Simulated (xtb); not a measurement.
CH₈OSi₃: energy and gradient calculation

The run: energy and gradient calculation of CH₈OSi₃, multiplicity 3. Method and program: GFN2-xTB (xtb 6.7.1).

The geometry is that of the parent species in another charge or spin state. The geometry comes from this level: GFN2-xTB.

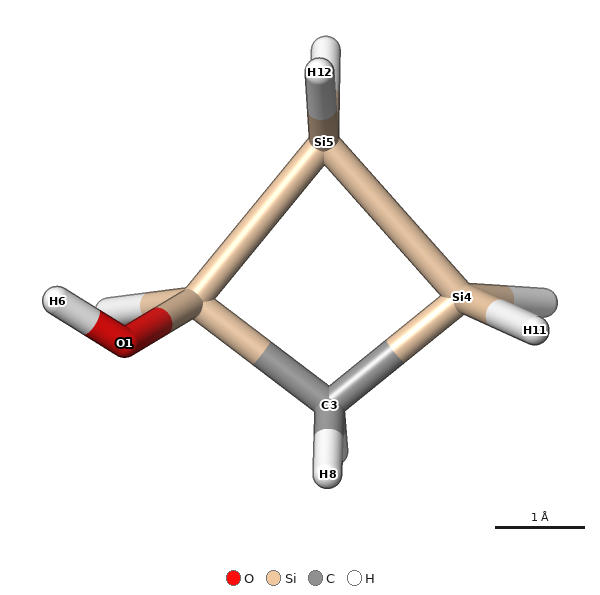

*The structure (stick view, seen at a tilt; atoms are numbered from 1 in the order of the input).*

**Input (coord)**
```
$coord angs
    -2.1423800     0.6689000     0.9119200  O
    -1.1405900     0.4793400    -0.3688000  Si
    -0.3891000    -1.2800500    -0.1594200  C
     1.4835700    -0.9222300     0.1532400  Si
     1.0001600     1.3557100    -0.0856200  Si
    -2.5866800     1.4939900     1.0801200  H
    -1.9422400     0.6557600    -1.5890100  H
    -0.8513200    -1.8206700     0.6653500  H
    -0.5436200    -1.9027400    -1.0397100  H
     2.3241100    -1.5973600    -0.8474000  H
     1.9247600    -1.4541700     1.4498800  H
     1.2594200     2.2552900     1.0512300  H
     1.6039100     2.0682400    -1.2217900  H
$end
```

**File input.inp**
```
$chrg 0
$spin 2
$end
```

Launched with:
```bash
xtb coord --input input.inp --grad --gfn2 > out.txt 2> xtb.err
```

**Log**
```
* xtb version 6.7.1
   ID    Z sym.   atoms
    1    8 O      1
    2   14 Si     2, 4, 5
    3    6 C      3
    4    1 H      6-13

           -------------------------------------------------
          |                Calculation Setup                |
           -------------------------------------------------

          program call               : xtb coord --input input.inp --grad --gfn2
          coordinate file            : coord
          omp threads                :                     1

           -------------------------------------------------
          |                 G F N 2 - x T B                 |
           -------------------------------------------------

      * Hamiltonian:
        H0-scaling (s, p, d)           1.850000    2.230000    2.230000
        zeta-weighting                 0.500000
      * Dispersion:
        s8                             2.700000
        a1                             0.520000
        a2                             5.000000
        s9                             5.000000
      * Repulsion:
        kExp                           1.500000    1.000000
        rExp                           1.000000
      * Coulomb:
        alpha                          2.000000
        third order                    shell-resolved
        anisotropic                    true
        a3                             3.000000
        a5                             4.000000
        cn-shift                       1.200000
        cn-exp                         4.000000
        max-rad                        5.000000

          ...................................................
          :                      SETUP                      :
          :.................................................:
          :  # basis functions                  46          :
          :  # atomic orbitals                  43          :
          :  # shells                           21          :
          :  # electrons                        30          :
          :  max. iterations                   250          :
          :  Hamiltonian                  GFN2-xTB          :
          :  restarted?                      false          :
          :  GBSA solvation                  false          :
          :  PC potential                    false          :
          :  electronic temp.          300.0000000     K    :
          :  accuracy                    1.0000000          :
          :  -> integral cutoff          0.2500000E+02      :
          :  -> integral neglect         0.1000000E-07      :
          :  -> SCF convergence          0.1000000E-05 Eh   :
          :  -> wf. convergence          0.1000000E-03 e    :
          :  Broyden damping             0.4000000          :
          :  net charge                          0          :
          :  unpaired electrons                  2          :
          ...................................................

 iter      E             dE          RMSdq      gap      omega  full diag
   1    -15.3667224 -0.153667E+02  0.764E+00    0.05       0.0  T
   2    -15.4200343 -0.533118E-01  0.576E+00    0.17       1.0  T
   3    -15.3315359  0.884983E-01  0.439E+00    0.01       1.0  T
   4    -15.4032147 -0.716788E-01  0.423E+00    0.40       1.0  T
   5    -15.4264640 -0.232493E-01  0.282E+00    0.24       1.0  T
   6    -15.4626251 -0.361612E-01  0.237E+00    0.33       1.0  T
   7    -15.4653768 -0.275170E-02  0.208E+00    0.32       1.0  T
   8    -15.4667969 -0.142011E-02  0.145E+00    0.34       1.0  T
   9    -15.4720762 -0.527925E-02  0.860E-01    0.29       1.0  T
  10    -15.4720127  0.634376E-04  0.932E-01    0.28       1.0  T
  11    -15.4721181 -0.105399E-03  0.357E-01    0.31       1.0  T
  12    -15.4725188 -0.400662E-03  0.114E-01    0.32       1.0  T
  13    -15.4725397 -0.208963E-04  0.641E-02    0.32       1.0  T
  14    -15.4725451 -0.539550E-05  0.357E-02    0.33       1.0  T
  15    -15.4725454 -0.300258E-06  0.158E-02    0.32       1.8  T
  16    -15.4725456 -0.155782E-06  0.623E-03    0.32       4.5  T
  17    -15.4725456 -0.621374E-07  0.366E-03    0.32       7.6  T
  18    -15.4725456 -0.174634E-07  0.106E-03    0.32      26.2  T
  19    -15.4725456 -0.109311E-08  0.526E-04    0.32      52.8  T
  20    -15.4725456 -0.153373E-08  0.236E-04    0.32     117.7  T

   *** convergence criteria satisfied after 20 iterations ***

         #    Occupation            Energy/Eh            Energy/eV
      -------------------------------------------------------------
         1        2.0000           -0.7685200             -20.9125
       ...           ...                  ...                  ...
        10        2.0000           -0.4120157             -11.2115
        11        2.0000           -0.4094724             -11.1423
        12        2.0000           -0.4043245             -11.0022
        13        2.0000           -0.3677379             -10.0067
        14        2.0000           -0.3449591              -9.3868
        15        1.0000           -0.3157284              -8.5914
        16        0.9981           -0.1932103              -5.2575 (HOMO)
        17        0.0019           -0.1813148              -4.9338 (LUMO)
        18                         -0.1708721              -4.6497
        19                         -0.1459535              -3.9716
        20                         -0.1380963              -3.7578
        21                         -0.1264606              -3.4412
       ...                                ...                  ...
        43                          1.0770065              29.3068
      -------------------------------------------------------------
                  HL-Gap            0.0118955 Eh            0.3237 eV
             Fermi-level           -0.2588032 Eh           -7.0424 eV

 transition dipole moment (au) for excitation:          15          16
     X       Y       Z
   0.4134  -0.0236   0.0223  total (au/Debye):    0.415   1.054
 dE (eV)             :    3.334
 oscillator strength :  0.19862E-01

 SCC (total)                   0 d,  0 h,  0 min,  0.012 sec
 SCC setup                      ...        0 min,  0.000 sec (  0.733%)
 Dispersion                     ...        0 min,  0.000 sec (  0.490%)
 classical contributions        ...        0 min,  0.000 sec (  0.184%)
 integral evaluation            ...        0 min,  0.002 sec ( 12.763%)
 iterations                     ...        0 min,  0.006 sec ( 51.480%)
 molecular gradient             ...        0 min,  0.003 sec ( 21.057%)
 printout                       ...        0 min,  0.002 sec ( 13.210%)

         :::::::::::::::::::::::::::::::::::::::::::::::::::::
         ::                     SUMMARY                     ::
         :::::::::::::::::::::::::::::::::::::::::::::::::::::
         :: total energy             -15.333430158432 Eh    ::
         :: gradient norm              0.041045534238 Eh/a0 ::
         :: HOMO-LUMO gap              0.323692495705 eV    ::
         ::.................................................::
         :: SCC energy               -15.472522012375 Eh    ::
         :: -> isotropic ES            0.043453413877 Eh    ::
         :: -> anisotropic ES          0.005514738036 Eh    ::
         :: -> anisotropic XC         -0.007306679149 Eh    ::
         :: -> dispersion             -0.009970401137 Eh    ::
         :: repulsion energy           0.139091853943 Eh    ::
         :: add. restraining           0.000000000000 Eh    ::
         :: total charge              -0.000000000000 e     ::
         :::::::::::::::::::::::::::::::::::::::::::::::::::::

           -------------------------------------------------
          |                Property Printout                |
           -------------------------------------------------

    * Orbital Energies and Occupations

         #    Occupation            Energy/Eh            Energy/eV
      -------------------------------------------------------------
         1        2.0000           -0.7685200             -20.9125
       ...           ...                  ...                  ...
         4        2.0000           -0.6076901             -16.5361
         5        2.0000           -0.5391134             -14.6700
         6        2.0000           -0.5180865             -14.0979
         7        2.0000           -0.4733837             -12.8814
         8        2.0000           -0.4594035             -12.5010
         9        2.0000           -0.4396883             -11.9645
        10        2.0000           -0.4120157             -11.2115
        11        2.0000           -0.4094724             -11.1423
        12        2.0000           -0.4043245             -11.0022
        13        2.0000           -0.3677379             -10.0067
        14        2.0000           -0.3449591              -9.3868
        15        1.0000           -0.3157284              -8.5914
        16        0.9981           -0.1932103              -5.2575 (HOMO)
        17        0.0019           -0.1813148              -4.9338 (LUMO)
        18                         -0.1708721              -4.6497
        19                         -0.1459535              -3.9716
        20                         -0.1380963              -3.7578
        21                         -0.1264606              -3.4412
        22                         -0.1103993              -3.0041
        23                         -0.0828157              -2.2535
        24                         -0.0700045              -1.9049
        25                         -0.0540618              -1.4711
        26                         -0.0356131              -0.9691
        27                         -0.0063402              -0.1725
       ...                                ...                  ...
        43                          1.0770065              29.3068
      -------------------------------------------------------------
                  HL-Gap            0.0118955 Eh            0.3237 eV
             Fermi-level           -0.2588032 Eh           -7.0424 eV

     #   Z          covCN         q      C6AA      α(0)
     1   8 O        1.576    -0.476    22.431     6.391
     2  14 Si       3.665     0.425    99.261    19.095
     3   6 C        3.592    -0.255    26.450     7.449
     4  14 Si       3.804     0.348   100.649    19.194
     5  14 Si       3.705     0.260   103.277    19.462
     6   1 H        0.809     0.281     0.780     1.387
     7   1 H        0.916    -0.089     5.194     3.564
     8   1 H        0.925     0.000     3.056     2.734
     9   1 H        0.925    -0.018     3.392     2.880
    10   1 H        0.916    -0.112     6.001     3.832
    11   1 H        0.917    -0.103     5.686     3.729
    12   1 H        0.916    -0.127     6.603     4.019
    13   1 H        0.916    -0.134     6.916     4.113

 Mol. C6AA /au·bohr⁶  :       3171.391922
 Mol. C8AA /au·bohr⁸  :     129278.316789
 Mol. α(0) /au        :         97.848472

Wiberg/Mayer (AO) data.
largest (>0.10) Wiberg bond orders for each atom

 ---------------------------------------------------------------------------
     #   Z sym  total        # sym  WBO       # sym  WBO       # sym  WBO
 ---------------------------------------------------------------------------
     1   8 O    2.180 --     2 Si   1.172     6 H    0.899
     2  14 Si   3.979 --     1 O    1.172     3 C    0.871     7 H    0.857
                             5 Si   0.800     4 Si   0.185
     3   6 C    3.952 --     9 H    1.001     8 H    0.996     4 Si   0.873
                             2 Si   0.871
     4  14 Si   3.793 --     5 Si   0.903     3 C    0.873    11 H    0.873
                            10 H    0.871     2 Si   0.185
     5  14 Si   3.646 --     4 Si   0.903    12 H    0.888    13 H    0.881
                             2 Si   0.800
     6   1 H    0.921 --     1 O    0.899
     7   1 H    0.990 --     2 Si   0.857
     8   1 H    1.000 --     3 C    0.996
     9   1 H    1.000 --     3 C    1.001
    10   1 H    0.986 --     4 Si   0.871
    11   1 H    0.988 --     4 Si   0.873
    12   1 H    0.983 --     5 Si   0.888
    13   1 H    0.982 --     5 Si   0.881
 ---------------------------------------------------------------------------

Topologies differ in total number of bonds
Writing topology from bond orders to xtbtopo.mol

molecular dipole:
                 x           y           z       tot (Debye)
 q only:        0.061       0.767      -0.151
   full:       -0.189       0.783      -0.133       2.076
molecular quadrupole (traceless):
                xx          xy          yy          xz          yz          zz
 q only:        1.021      -4.778      -0.696       0.566       0.630      -0.325
  q+dip:        0.667      -5.811       0.431       0.472       0.566      -1.099
   full:        2.396      -5.645       1.588       0.234       1.017      -3.984

           -------------------------------------------------
          | TOTAL ENERGY              -15.333430158432 Eh   |
          | GRADIENT NORM               0.041045534238 Eh/α |
          | HOMO-LUMO GAP               0.323692495705 eV   |
           -------------------------------------------------

------------------------------------------------------------------------
------------------------------------------------------------------------
 total:
 *  cpu-time:     0 d,  0 h,  0 min,  0.019 sec
 * ratio c/w:     1.000 speedup
 SCF:
 *  cpu-time:     0 d,  0 h,  0 min,  0.012 sec
 * ratio c/w:     1.000 speedup
```

**Standard error**
```
normal termination of xtb
```

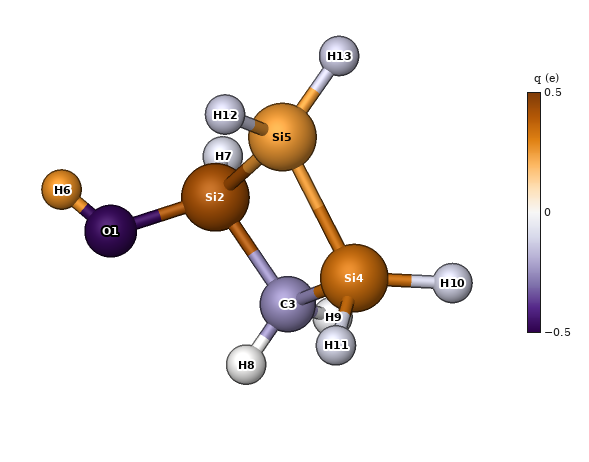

*Mulliken charges, as the colour of each atom (ball-and-stick view, seen at a tilt; atoms are numbered from 1 in the order of the input).*

By element: O −0.48, Si +0.26 to +0.43, C −0.26 and H −0.13 to +0.28 e.

**Summary**

| quantity | value |
| --- | --- |
| outcome | converged |
| electrons treated | 30 |
| total energy | −15.333430 hartree |
| dispersion energy | −0.009970 hartree |
| basis functions | 46 |
| largest force | 1.034 eV/Å |
| dipole moment | 2.07 D |
| hardware | 1 thread of Intel Xeon (Granite Rapids), 128 GiB of memory available, shared host |
| peak memory | 0.068 GiB |
